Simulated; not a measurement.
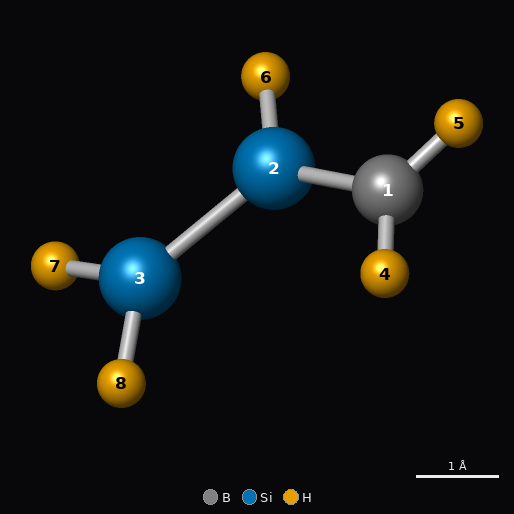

Source: calculation with the program.

Orthographic view with a scale bar. Geometry: atoms displaced at random (about 0.03 Å) from a stationary point of GFN2-xTB.

Give an XYZ file in the frame of the picture: x to the right, y up, z towards the viewer, origin at the mean of the atomic positions.

```xyz
8
BH5Si2
B    1.55   0.37   1.06
Si   0.16   0.63  -0.24
Si  -1.48  -0.72  -0.73
H    1.52  -0.66   1.71
H    2.43   1.18   1.23
H    0.06   1.76  -1.12
H   -2.52  -0.56  -1.79
H   -1.71  -2.01  -0.11
```

Run time: the CCSD(T)/def2-TZVPP run behind this (8 atoms in its input) took 70 s on 4 threads (processor not recorded). The program was a development build.
